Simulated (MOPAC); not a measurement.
**CH4FGaSe (SMILES C[Se][GaH][F]) at MNDO**

Aim: the vertical ionisation energy of CH4FGaSe at MNDO, from 2 runs. 

Program for the calculation: MOPAC 23.2.5.

12 further runs of the same task are left out: 12 set aside as unsound or not needed.

## (1) The system as given

The species is CH4FGaSe (8 atoms), meant as a singlet with charge 0. As SMILES, `C[Se][GaH][F]`. Geometry: optimised at MNDO. This is one conformer, not always the lowest.

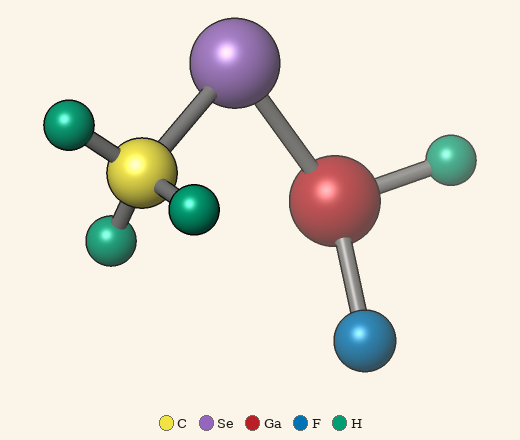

The structure, seen from a chosen angle (carbon yellow, selenium purple, gallium red, fluorine blue, hydrogen teal).

## (2) Vibrational wavenumbers at MNDO

The input, job.mop:

```
force thermo(200,600,200) singlet mndo aux(precision=6) threads=1
frequencies of CH4FGaSe
C[Se][GaH][F]
C      0.669172 +1     1.182487 +1    -0.247678 +1
Se    -0.709583 +1     0.778071 +1     1.084810 +1
Ga    -0.683269 +1    -1.392519 +1     0.612487 +1
F     -0.283694 +1    -2.072287 +1    -1.042960 +1
H      0.230392 +1     1.124723 +1    -1.255148 +1
H      1.501499 +1     0.468098 +1    -0.145586 +1
H      1.022350 +1     2.204466 +1    -0.044718 +1
H     -1.993811 +1    -2.025199 +1     0.914141 +1
```

Command:

```bash
$ mopac job.mop
```

job.out:

```text
MOPAC v23.2.5
MNDO CALCULATION RESULTS
[...]
           Empirical Formula: C H4 Se Ga F  =     8 atoms
      MOLECULAR POINT GROUP   :   C1
[...]
 DIPOLE           X         Y         Z       TOTAL
 POINT-CHG.     1.724    -0.245     2.212     2.815
 HYBRID        -0.337     0.417     0.409     0.675
 SUM            1.386     0.172     2.621     2.970
          GRADIENT NORM =   0.01132
[...]
          ZERO POINT ENERGY      29.308 KCAL/MOL
[...]
 FREQUENCY            48.73         C 1 -- Ga3         +22.9% (999.0%)     83.6%
[...]
 FREQUENCY           104.16         C 1 -- Se2         +23.5% (751.8%)      0.9%
[...]
 FREQUENCY          1566.01         Ga3 -- H 8         +99.9% (100.0%)     99.9%
[...]
 FREQUENCY          3299.02         C 1 -- H 6         +75.1% ( 89.5%)     99.5%
[...]
 FREQUENCY          3308.59         C 1 -- H 5         +54.4% ( 76.3%)     97.8%
[...]
 FREQUENCY          3359.38         C 1 -- H 7         +44.6% ( 64.7%)     98.3%
[...]
   TEMP. (K)   PARTITION FUNCTION   H.O.F.    ENTHALPY  HEAT CAPACITY ENTROPY
                                   KCAL/MOL   CAL/MOLE    CAL/K/MOL  CAL/K/MOL
 298.00  VIB.     0.1319D+03                  2691.5667    15.1635    18.7338
         ROT.     0.2452D+06                   888.2803     2.9808    27.6416
         INT.     0.3234D+08                  3579.8471    18.1443    46.3754
         TRA.     0.2408D+28                  1480.4672     4.9680    41.5291
         TOT.                      -80.194    5060.3142    23.1123    87.9045
 200.00  VIB.     0.2699D+02                  1374.6303    11.6419    13.4217
         ROT.     0.1348D+06                   596.1613     2.9808    26.4529
[...]
           FORCE CONSTANT IN CARTESIAN COORDINATES (Millidynes/A)
    ATOM   CHEMICAL       X               Y               Z
   NUMBER   SYMBOL  FORCE CONSTANT  FORCE CONSTANT  FORCE CONSTANT
      1       C        5.196646        8.663660        8.672220
      2      Se        3.321019        3.126083        0.216010
      3      Ga        3.409175        4.702708        1.312818
      4       F        2.323057        1.677751        0.827854
      5       H        1.192339        1.061056        5.196546
      6       H        1.205046        2.917474        3.284192
      7       H        1.063879        5.431433        0.963844
      8       H        1.136518        0.298212        0.330769
[...]
 * JOB ENDED NORMALLY *
[...]
```

Wall time 0.08 s (1 thread of Intel Xeon 6975P-C (Granite Rapids), shared host).

## (3) The doublet cation: a single-point energy at MNDO

The input, run.mop:

```
MNDO DOUBLET CHARGE=1 DISP 1SCF AUX(PRECISION=9) THREADS=1


C      0.669172 +1     1.182487 +1    -0.247678 +1
Se    -0.709583 +1     0.778071 +1     1.084810 +1
Ga    -0.683269 +1    -1.392519 +1     0.612487 +1
F     -0.283694 +1    -2.072287 +1    -1.042960 +1
H      0.230392 +1     1.124723 +1    -1.255148 +1
H      1.501499 +1     0.468098 +1    -0.145586 +1
H      1.022350 +1     2.204466 +1    -0.044718 +1
H     -1.993811 +1    -2.025199 +1     0.914141 +1
```

Command:

```bash
$ mopac run.mop
```

run.out:

```text
MOPAC v23.2.5
MNDO CALCULATION RESULTS
[...]
           Empirical Formula: C H4 Se Ga F  =     8 atoms
      MOLECULAR POINT GROUP   :   C1
[...]
     SCF FIELD WAS ACHIEVED
[...]
                              SUM =        129.06794 KCAL/MOL = FINAL HEAT OF FORMATION
          TOTAL ENERGY            =       -883.12592 EV
          ELECTRONIC ENERGY       =      -2043.31721 EV
          CORE-CORE REPULSION     =       1160.19129 EV
          COSMO AREA              =        123.58 SQUARE ANGSTROMS
          COSMO VOLUME            =        113.27 CUBIC ANGSTROMS
          IONIZATION POTENTIAL    =         15.231938 EV
          ALPHA SOMO LUMO (EV)    =        -15.697 -6.268
          BETA  SOMO LUMO (EV)    =        -15.232 -8.873
          NO. OF ALPHA ELECTRONS  =         12
          NO. OF BETA  ELECTRONS  =         11
          MOLECULAR WEIGHT        =        183.7360         POINT GROUP:  C1
[...]
                             CARTESIAN COORDINATES
   1    C        0.669172000     1.182487000    -0.247678000
   2   Se       -0.709583000     0.778071000     1.084810000
   3   Ga       -0.683269000    -1.392519000     0.612487000
   4    F       -0.283694000    -2.072287000    -1.042960000
   5    H        0.230392000     1.124723000    -1.255148000
   6    H        1.501499000     0.468098000    -0.145586000
   7    H        1.022350000     2.204466000    -0.044718000
   8    H       -1.993811000    -2.025199000     0.914141000
           Empirical Formula: C H4 Se Ga F  =     8 atoms
      MOLECULAR POINT GROUP   :   C1
[...]
              NET ATOMIC CHARGES AND DIPOLE CONTRIBUTIONS
  ATOM NO.   TYPE          CHARGE      No. of ELECS.   s-Pop       p-Pop
    1          C          -0.178237        4.1782     1.26948     2.90876
    2         Se           0.585425        5.4146     1.67529     3.73928
    3         Ga           0.867273        2.1327     0.35222     1.78050
    4          F          -0.460749        7.4607     1.90700     5.55375
    5          H           0.082674        0.9173     0.91733
    6          H           0.067323        0.9327     0.93268
    7          H           0.079539        0.9205     0.92046
    8          H          -0.043247        1.0432     1.04325
 DIPOLE           X         Y         Z       TOTAL
 POINT-CHG.    -0.784     3.365     4.624     5.772
 HYBRID         0.435    -0.476    -0.287     0.706
 SUM           -0.349     2.890     4.337     5.223
[...]
                    (S**2)  =    0.762384
[...]
 * JOB ENDED NORMALLY *
[...]
```

Run time: 0.02 s. Hardware: 1 thread of Intel Xeon 6975P-C (Granite Rapids), shared host.

## (4) What came out

Level: MNDO.

| quantity | value |
| --- | --- |
| run 2, MNDO: heat of formation | -80.2 kcal/mol |
| run 2, MNDO: lowest harmonic wavenumber | 49 cm⁻¹ |
| run 2, MNDO: highest harmonic wavenumber | 3359 cm⁻¹ |
| run 2, MNDO: zero-point energy | 122.6 kJ/mol |
| doublet cation: total energy | -32.45428 Eh |
| doublet cation: HOMO energy (over α and β) | -15.23 eV |
| doublet cation: LUMO energy (over α and β) | -8.87 eV |
| doublet cation: heat of formation | 129.1 kcal/mol |
| doublet cation: ⟨S²⟩ | 0.762 |
| vertical ionisation energy (to the doublet cation) | 9.074 eV |

**Reading.** Removing an electron at fixed nuclei costs 9.07 eV (876 kJ/mol). All 18 modes (run 2, MNDO) are real, so the shape is a minimum at this level.
